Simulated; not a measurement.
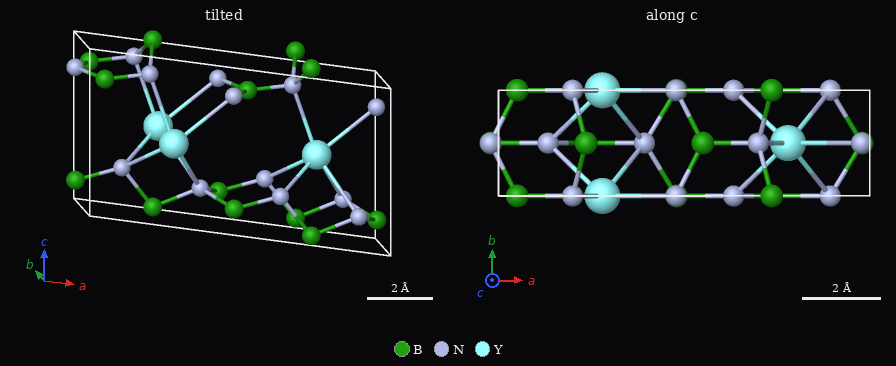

We look at a ball-and-stick model of the crystal slightly off an axis and along the c axis. The edges of the conventional unit cell are marked.

YB3N4, space group Cm (No. 8), a = 9.687 Å, b = 2.717 Å, c = 5.327 Å, α = 90.00°, β = 99.73°, γ = 90.00°. The structure comes from a structure type filled with these elements by a generator (whether the compound takes this form wasn't checked). Earlier steps of the study, as a rule a relaxation of our own, may have changed the cell and positions, so they can lie some per cent off the listed ones. The program was used for an electronic-structure calculation on it.

This one geometry was computed with an electronic-structure code (DFT, plane waves, PAW) at four levels of theory: HSE06, PBE with spin-orbit coupling, PBE and r2SCAN. It was relaxed beforehand with r2SCAN.

**Which level gives the highest pressure at this volume, and what does that say about its equilibrium volume?**

Highest: PBE with spin-orbit coupling (3.0 GPa) and PBE (3.0 GPa), which points to the largest equilibrium volume. Lowest, with the smallest volume: HSE06 (-2.7 GPa). Levels within 0.5 GPa of each other can't be told apart.

**How does the band gap change with the level of theory?**

PBE: a gap of 0.14 eV, indirect; PBE with spin-orbit coupling: a gap of 0.15 eV, indirect; r2SCAN: a gap of 0.49 eV, indirect; HSE06: a gap of 1.31 eV, indirect.

**Collect the results in a table.**

| level | cutoff (eV) | k-mesh of the run's cell | gap (eV) | pressure (GPa) |
| --- | --- | --- | --- | --- |
| HSE06 | 420 | 6×6×4 | 1.31 | -2.7 |
| PBE with spin-orbit coupling | 420 | 10×10×6 | 0.15 | 3.0 |
| PBE | 420 | 10×10×6 | 0.14 | 3.0 |
| r2SCAN | 500 | 10×10×6 | 0.49 | 0.0 |

Gaps are taken on the k-mesh, the band path or extra points of each run.

Timing: 4 timed runs behind this (inputs of 8 atoms) took 11 s to 2 min of wall time each, on 4 threads of Arm Neoverse V2. Of these: PBE band structure, 11 s; r2SCAN single point, 21 s; HSE06 single point, 2 min. Launch command: `dft run input.yaml --threads 4 --pin off --max-ram 6451MiB --backend cpu --events-out ev --progress --plain --runs-dir out`. This isn't a like-for-like benchmark. The hosts were shared with other jobs. The program was a development build.
